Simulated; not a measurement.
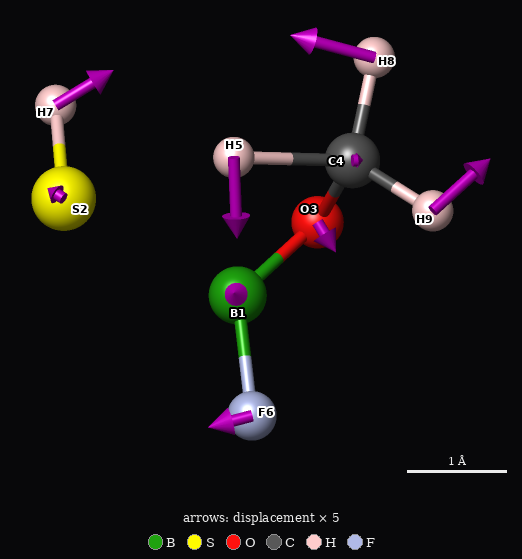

This is a constrained relaxation of CH4BFOS. The starting structure is drawn; purple arrows show the displacements, 5 times their true length. The two geometries are superimposed by the best rigid fit.

The picture is a ball-and-stick view, seen face on.

The reaction that was planned forms S2–H5, B1–C4 and breaks B1–S2, C4–H5 (atoms numbered from 1 in input order).

Theory: RKS PBE0-D4/def2-SVP.

The input:
```yaml
crystal:
  periodic: [false, false, false]
  atoms:
    - {symbol: B, position_ang: [-0.329200, -0.352400, 0.922200]}
    - {symbol: S, position_ang: [0.868200, 1.491900, 1.059100]}
    - {symbol: O, position_ang: [-1.228600, -0.429400, -0.041500]}
    - {symbol: C, position_ang: [-0.090700, -0.508000, -0.920700]}
    - {symbol: H, position_ang: [0.833600, 0.349000, -0.333700]}
    - {symbol: F, position_ang: [0.101200, -1.267700, 1.746600]}
    - {symbol: H, position_ang: [-0.052600, 2.262600, 0.487100]}
    - {symbol: H, position_ang: [-0.354300, -0.019900, -1.853000]}
    - {symbol: H, position_ang: [0.252300, -1.526100, -1.066100]}
basis:
  gaussian: {orbitals: def2-SVP}
hamiltonian: {xc: pbe0, dispersion: d4}
relax: {f_tol: 0.08, max_steps: 120, escape_saddle: false, constraints: [{distance: [1, 4]}, {distance: [0, 3]}, {distance: [0, 1]}, {distance: [3, 4]}]}
```

Which element moves most?

Hydrogen: up to 0.18 Å, against 0.09 Å for fluorine.

What happened in the run?

The atom that moves furthest after the best rigid fit is H8 (0.18 Å). By element the largest moves are H 0.18 Å, F 0.09 Å, O 0.07 Å, B 0.06 Å, S 0.04 Å, C 0.02 Å. Among the contacts that change: B1–H5 1.850 → 1.655 Å, B1–O3 1.320 → 1.342 Å, S2–H7 1.330 → 1.351 Å, O3–C4 1.440 → 1.456 Å. Bond angles that change, for instance: O3–C4–H5 103.5° → 98.9°, H5–C4–H9 115.2° → 119.3°, H5–C4–H8 104.3° → 100.6°. The optimiser took 6 steps. The run took about 30 core-seconds on a shared host.
